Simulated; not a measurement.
## Nudged elastic band of C2H7AlSi

- system: C2H7AlSi
- method: RKS B3LYP-D4/def2-SVP

One setting was made poor on purpose. It belongs to a series of runs on one base structure; here: band between the two ends. Figures and captions count atoms from 1; the log counts them from 0 in places.

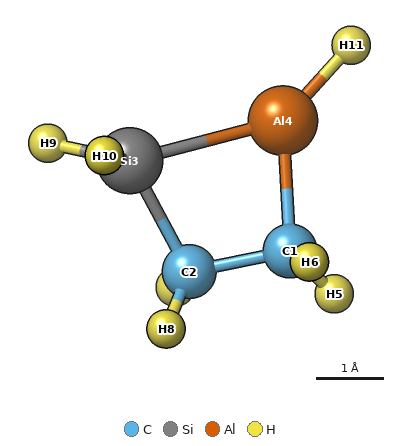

*The structure as given in the input (ball-and-stick view, seen on its broad side; atoms are numbered from 1 in the order of the input). Sticks mark near contacts.*

### Key numbers

```csv
quantity,value
outcome,converged
"highest image above the start",0.892 eV
"highest image above the end",0.503 eV
hardware,"2 threads of Arm Neoverse V1, 24 GiB of memory available, shared host"
wall time,44 s (CPU time 85 s)
peak memory,0.2 GiB
```

### Remarks

A deliberately poor setting: few images. Whether the highest image is a saddle point, and of what order, was not checked.

### Input file
```yaml
crystal:
  periodic: [false, false, false]
  atoms:
    - { symbol: C, position_ang: [-1.06025, 0.607454, -0.303837] }
    - { symbol: C, position_ang: [0.456554, 0.590141, -0.687849] }
    - { symbol: Si, position_ang: [1.278653, -0.602892, 0.603112] }
    - { symbol: Al, position_ang: [-1.10046, -1.145334, 0.641586] }
    - { symbol: H, position_ang: [-1.73358, 0.837543, -1.147021] }
    - { symbol: H, position_ang: [-1.246868, 1.394873, 0.454177] }
    - { symbol: H, position_ang: [0.588579, 0.129199, -1.68363] }
    - { symbol: H, position_ang: [0.910731, 1.59498, -0.743877] }
    - { symbol: H, position_ang: [2.421263, -1.415639, 0.077791] }
    - { symbol: H, position_ang: [1.783006, 0.153695, 1.796568] }
    - { symbol: H, position_ang: [-2.232429, -2.20092, 1.01378] }
basis:
  gaussian: { orbitals: def2-SVP }
hamiltonian:
  xc: b3lyp
  dispersion: d4
neb:
  order_check: false
  images: 1
  f_tol: 0.05
  max_iterations: 60
  climbing: false
  final_atoms:
    - { symbol: C, position_ang: [-0.45859739, 0.58562594, 0.04051253] }
    - { symbol: C, position_ang: [0.43184594, 0.88418704, -1.13900575] }
    - { symbol: Si, position_ang: [1.4246659, -0.3537586, -0.07941182] }
    - { symbol: Al, position_ang: [-0.44888304, -1.56087768, 0.80380457] }
    - { symbol: H, position_ang: [-1.45774132, 0.20586999, -0.23799474] }
    - { symbol: H, position_ang: [-0.52211681, 1.35205506, 0.81937687] }
    - { symbol: H, position_ang: [0.07409561, 0.51502604, -2.10579276] }
    - { symbol: H, position_ang: [0.83556299, 1.90026385, -1.19926031] }
    - { symbol: H, position_ang: [-0.55023005, -1.72978451, 2.37509671] }
    - { symbol: H, position_ang: [2.0855731, 0.52293817, 0.95567342] }
    - { symbol: H, position_ang: [-1.34897593, -2.37844531, -0.21219872] }
  initial_path:
    images:
      - { positions_ang: [[-1.06025, 0.607454, -0.303837], [0.456554, 0.590141, -0.687849], [1.278653, -0.602892, 0.603112], [-1.10046, -1.145334, 0.641586], [-1.73358, 0.837543, -1.147021], [-1.246868, 1.394873, 0.454177], [0.588579, 0.129199, -1.68363], [0.910731, 1.59498, -0.743877], [2.421263, -1.415639, 0.077791], [1.783006, 0.153695, 1.796568], [-2.232429, -2.20092, 1.01378]] }
      - { positions_ang: [[-0.93306684, 0.55860889, -0.30592215], [0.46015475, 0.8319571, -0.7435507], [1.34411492, -0.4915238, 0.1837861], [-0.71144737, -1.00503953, 0.84802159], [-1.64366924, 0.38758231, -1.19502113], [-1.37146323, 1.47591817, 0.2825332], [0.60965161, 0.68829164, -1.83606008], [0.85638224, 1.86293943, -0.45133407], [0.80086368, -1.99731693, 1.04974281], [2.21770806, 0.05179061, 1.29773915], [-1.56402959, -2.42010789, 0.8908653]] }
      - { positions_ang: [[-0.45859739, 0.58562594, 0.04051253], [0.43184594, 0.88418704, -1.13900575], [1.4246659, -0.3537586, -0.07941182], [-0.44888304, -1.56087768, 0.80380457], [-1.45774132, 0.20586999, -0.23799474], [-0.52211681, 1.35205506, 0.81937687], [0.07409561, 0.51502604, -2.10579276], [0.83556299, 1.90026385, -1.19926031], [-0.55023005, -1.72978451, 2.37509671], [2.0855731, 0.52293817, 0.95567342], [-1.34897593, -2.37844531, -0.21219872]] }
```

Launched with:
```bash
dft run input.yaml --threads 2 --pin off --max-ram 3072MiB --backend cpu --events-out ev --progress --plain --runs-dir out
```

### Log
```
Engine: dft, aarch64-unknown-linux-gnu
Functional definition: B3LYP
  parameter a0 = 0.2
  parameter ax = 0.72
  parameter ac = 0.81
  exchange = (1 - a0 - ax)*slater_x + ax*b88_x + a0*exact_x
  correlation = (1 - ac)*vwn_rpa_c + ac*lyp_c
1056 factors; integrals over basis functions are off by at most 3.2e-4 eV
mean field evaluation 1: about -16647.9972 eV, gradient 5.7e1 eV
mean field evaluation 2: about -16630.4502 eV, gradient 9.3e1 eV
mean field evaluation 4: about -16656.6663 eV, gradient 1.8e0 eV
mean field evaluation 8: about -16656.6882 eV, gradient 1.2e-1 eV
mean field evaluation 16: about -16656.6882 eV, gradient 6.4e-5 eV
mean field -16656.68820728 eV, -612.1220013086 hartree, gradient 6.4e-5 eV, S^2 0.000000; 0 other end points of the search recorded, 0 dependent functions left out
the calculation of the forces begins
reference -16656.68847167 eV, -612.1220110249 hartree; 23, 23 occupied and 76, 76 virtual orbitals, 1056 factors
1056 factors; integrals over basis functions are off by at most 8.6e-4 eV
mean field -16656.28707124 eV, -612.1072598313 hartree, gradient 2.2e-5 eV, S^2 0.000000; 0 other end points of the search recorded, 0 dependent functions left out
[... from here on the field's lines of each further geometry are left out, up to the last ...]
NEB iter   1: max|band force component| = 5.652e0 eV/Å  barrier→ = 3.6673 eV  barrier← = 3.2780 eV  Δτ_max = 0.2000 Å  (79 SCF iters)
NEB iter   2: max|band force component| = 2.788e0 eV/Å  barrier→ = 2.5118 eV  barrier← = 2.1226 eV  Δτ_max = 0.2000 Å  (30 SCF iters)
NEB iter   3: max|band force component| = 1.956e0 eV/Å  barrier→ = 1.9981 eV  barrier← = 1.6088 eV  Δτ_max = 0.2000 Å  (31 SCF iters)
NEB iter   4: max|band force component| = 1.393e0 eV/Å  barrier→ = 1.4840 eV  barrier← = 1.0947 eV  Δτ_max = 0.1995 Å  (30 SCF iters)
NEB iter   5: max|band force component| = 8.234e-1 eV/Å  barrier→ = 1.1317 eV  barrier← = 0.7424 eV  Δτ_max = 0.1069 Å  (28 SCF iters)
NEB iter   6: max|band force component| = 4.919e-1 eV/Å  barrier→ = 1.0574 eV  barrier← = 0.6681 eV  Δτ_max = 0.0878 Å  (29 SCF iters)
NEB iter   7: max|band force component| = 2.758e-1 eV/Å  barrier→ = 1.0325 eV  barrier← = 0.6432 eV  Δτ_max = 0.1990 Å  (28 SCF iters)
NEB iter   8: max|band force component| = 1.878e-1 eV/Å  barrier→ = 0.9968 eV  barrier← = 0.6075 eV  Δτ_max = 0.1988 Å  (27 SCF iters)
NEB iter   9: max|band force component| = 3.094e-1 eV/Å  barrier→ = 0.9602 eV  barrier← = 0.5709 eV  Δτ_max = 0.1007 Å  (28 SCF iters)
NEB iter  10: max|band force component| = 2.908e-1 eV/Å  barrier→ = 0.9279 eV  barrier← = 0.5386 eV  Δτ_max = 0.1006 Å  (29 SCF iters)
NEB iter  11: max|band force component| = 3.763e-1 eV/Å  barrier→ = 0.9108 eV  barrier← = 0.5215 eV  Δτ_max = 0.0501 Å  (28 SCF iters)
NEB iter  12: max|band force component| = 4.077e-1 eV/Å  barrier→ = 0.9022 eV  barrier← = 0.5129 eV  Δτ_max = 0.0250 Å  (26 SCF iters)
NEB iter  13: max|band force component| = 7.903e-2 eV/Å  barrier→ = 0.8935 eV  barrier← = 0.5042 eV  Δτ_max = 0.0259 Å  (25 SCF iters)
NEB iter  14: max|band force component| = 7.054e-2 eV/Å  barrier→ = 0.8923 eV  barrier← = 0.5031 eV  Δτ_max = 0.0194 Å  (25 SCF iters)
NEB iter  15: max|band force component| = 5.320e-2 eV/Å  barrier→ = 0.8922 eV  barrier← = 0.5029 eV  Δτ_max = 0.0061 Å  (25 SCF iters)
the calculation of the forces begins
reference -16655.74930728 eV, -612.0874973702 hartree; 23, 23 occupied and 76, 76 virtual orbitals, 1056 factors
1056 factors; integrals over basis functions are off by at most 7.6e-4 eV
mean field evaluation 160: about -16655.7490 eV, gradient 8.6e-4 eV
mean field -16655.74904578 eV, -612.0874877601 hartree, gradient 2.6e-5 eV, S^2 0.000000; 1 other end points of the search recorded, 0 dependent functions left out
the calculation of the forces begins
reference -16655.74930728 eV, -612.0874973702 hartree; 23, 23 occupied and 76, 76 virtual orbitals, 1056 factors
NEB iter  16: max|band force component| = 1.920e-2 eV/Å  barrier→ = 0.8919 eV  barrier← = 0.5026 eV  Δτ_max = 0.0000 Å  (46 SCF iters)
```

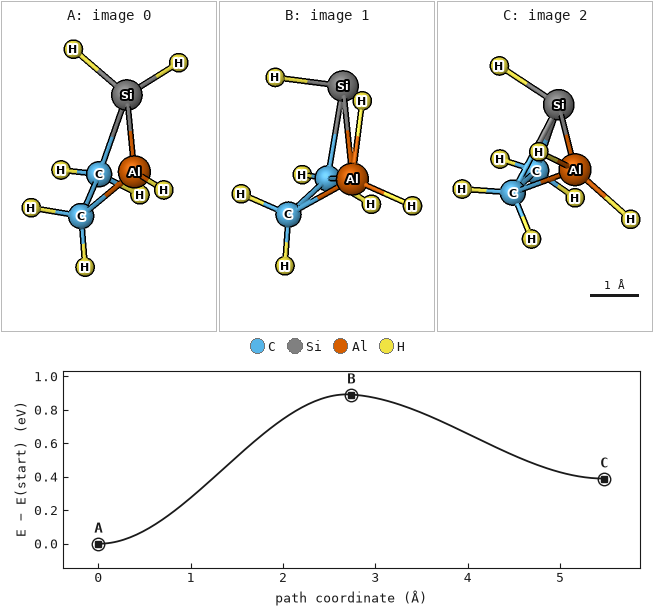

*Images of the last band (counted from 0; ball-and-stick, seen at a tilt) above the energy along the path; the line is a cubic interpolation that uses the forces.*

The highest image is number 1, 0.892 eV above the start and 0.503 eV above the end; the end lies 0.389 eV above the start. The path is 5.48 Å long. The band converged in 16 iterations.

```
Total energy: -16656.18490161 eV, -612.1035051664 hartree
Atom 0 at    -0.952594     0.713944    -0.021128 Å, force     0.002969    -0.007960    -0.007481 eV/Å
Atom 1 at     0.398775     0.419242    -0.755983 Å, force    -0.018594     0.015899    -0.017006 eV/Å
Atom 2 at     1.884216    -0.355868     0.364119 Å, force     0.005289    -0.009403     0.002686 eV/Å
Atom 3 at    -0.740864    -1.133510     0.467078 Å, force     0.007699    -0.000261    -0.001751 eV/Å
Atom 4 at    -1.779877     1.037609    -0.673603 Å, force     0.004970    -0.004864     0.008179 eV/Å
Atom 5 at    -0.798846     1.443766     0.784801 Å, force     0.006701    -0.000770     0.006768 eV/Å
Atom 6 at     0.232479    -0.147033    -1.694829 Å, force     0.000299     0.005918    -0.002235 eV/Å
Atom 7 at     0.904895     1.345721    -1.091274 Å, force    -0.000059     0.000783    -0.000359 eV/Å
Atom 8 at     0.793045    -1.471724     1.098431 Å, force    -0.024077    -0.002731     0.025787 eV/Å
Atom 9 at     1.534787     0.581065     1.529444 Å, force     0.006623     0.005613    -0.007519 eV/Å
Atom 10 at    -1.410818    -2.490113     0.013747 Å, force     0.008180    -0.002222    -0.007070 eV/Å
Dipole moment:    -0.503455     0.041825     0.004707 e Å
this run last wrote the band of iteration 16 to [file]
```

### The last band as extended XYZ (Å, eV, eV/Å)
```
11
Properties=species:S:1:pos:R:3:forces:R:3 image=0 energy=-16657.07654
C    -1.0602    0.6075   -0.3038    0.0078   0.0063  -0.0039
C     0.4566    0.5901   -0.6878   -0.0057   0.0048   0.0025
Si    1.2787   -0.6029    0.6031    0.0052  -0.0063  -0.0015
Al   -1.1005   -1.1453    0.6416   -0.0029   0.0092   0.0096
H    -1.7336    0.8375   -1.1470    0.0054  -0.0045   0.0053
H    -1.2469    1.3949    0.4542    0.0036  -0.0119  -0.0066
H     0.5886    0.1292   -1.6836    0.0004   0.0047   0.0107
H     0.9107    1.5950   -0.7439   -0.0053  -0.0083  -0.0010
H     2.4213   -1.4156    0.0778   -0.0064   0.0090   0.0037
H     1.7830    0.1537    1.7966   -0.0041  -0.0041  -0.0130
H    -2.2324   -2.2009    1.0138    0.0018   0.0012  -0.0057
11
Properties=species:S:1:pos:R:3:forces:R:3 image=1 energy=-16656.18464
C    -0.9526    0.7139   -0.0211    0.0030  -0.0080  -0.0075
C     0.3988    0.4192   -0.7560   -0.0186   0.0159  -0.0170
Si    1.8842   -0.3559    0.3641    0.0053  -0.0094   0.0027
Al   -0.7409   -1.1335    0.4671    0.0077  -0.0003  -0.0018
H    -1.7799    1.0376   -0.6736    0.0050  -0.0049   0.0082
H    -0.7988    1.4438    0.7848    0.0067  -0.0008   0.0068
H     0.2325   -0.1470   -1.6948    0.0003   0.0059  -0.0022
H     0.9049    1.3457   -1.0913   -0.0001   0.0008  -0.0004
H     0.7930   -1.4717    1.0984   -0.0241  -0.0027   0.0258
H     1.5348    0.5811    1.5294    0.0066   0.0056  -0.0075
H    -1.4108   -2.4901    0.0137    0.0082  -0.0022  -0.0071
11
Properties=species:S:1:pos:R:3:forces:R:3 image=2 energy=-16656.68725
C    -0.4586    0.5856    0.0405   -0.0016  -0.0025   0.0030
C     0.4318    0.8842   -1.1390    0.0085   0.0014   0.0127
Si    1.4247   -0.3538   -0.0794    0.0004   0.0003   0.0052
Al   -0.4489   -1.5609    0.8038    0.0069  -0.0110  -0.0105
H    -1.4577    0.2059   -0.2380   -0.0076   0.0003  -0.0020
H    -0.5221    1.3521    0.8194   -0.0015   0.0023  -0.0007
H     0.0741    0.5150   -2.1058   -0.0035  -0.0067  -0.0053
H     0.8356    1.9003   -1.1993    0.0003   0.0073  -0.0036
H    -0.5502   -1.7298    2.3751   -0.0009   0.0041   0.0010
H     2.0856    0.5229    0.9557    0.0013  -0.0011  -0.0036
H    -1.3490   -2.3784   -0.2122   -0.0023   0.0057   0.0038
```
